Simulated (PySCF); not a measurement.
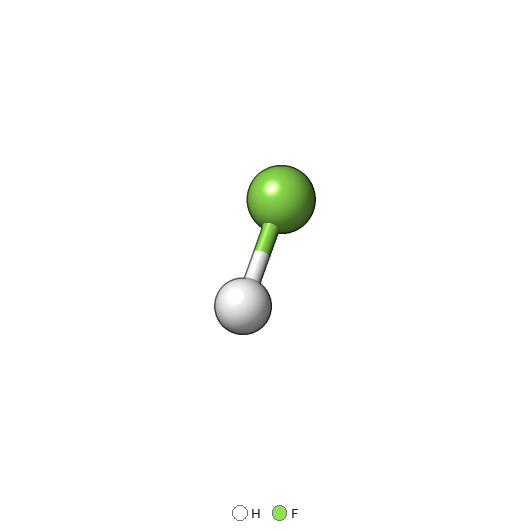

Computed geometry: PBE0/def2-SVP optimisation. Program: PySCF 2.14.0.

At this fixed geometry, give vertical IP (eV), HOMO energy (eV), dipole (D) at these levels: B3LYP/def2-SVP; HF/def2-SVP; HSE06/def2-SVP; PBE/def2-SVP; PBE0/def2-SVP; TPSSh/def2-SVP; r2SCAN/def2-SVP; wB97X/def2-SVP.

```json
{"level": "B3LYP/def2-SVP", "vertical IP (eV)": "15.91", "HOMO energy (eV)": "−10.47", "dipole (D)": "1.84"}
{"level": "HF/def2-SVP", "vertical IP (eV)": "14.27", "HOMO energy (eV)": "−17.26", "dipole (D)": "1.99"}
{"level": "HSE06/def2-SVP", "vertical IP (eV)": "15.77", "HOMO energy (eV)": "−10.48", "dipole (D)": "1.86"}
{"level": "PBE/def2-SVP", "vertical IP (eV)": "15.85", "HOMO energy (eV)": "−8.42", "dipole (D)": "1.79"}
{"level": "PBE0/def2-SVP", "vertical IP (eV)": "15.78", "HOMO energy (eV)": "−10.91", "dipole (D)": "1.86"}
{"level": "TPSSh/def2-SVP", "vertical IP (eV)": "15.69", "HOMO energy (eV)": "−9.61", "dipole (D)": "1.83"}
{"level": "r2SCAN/def2-SVP", "vertical IP (eV)": "15.81", "HOMO energy (eV)": "−9.16", "dipole (D)": "1.86"}
{"level": "wB97X/def2-SVP", "vertical IP (eV)": "15.87", "HOMO energy (eV)": "−13.53", "dipole (D)": "1.87"}
```

Run times: 9 timed runs behind this (inputs of 2 atoms) needed 0.1 to 3.4 s of wall time each (median 0.7 s), on one thread of Arm Neoverse N1. The hosts were shared with other jobs.
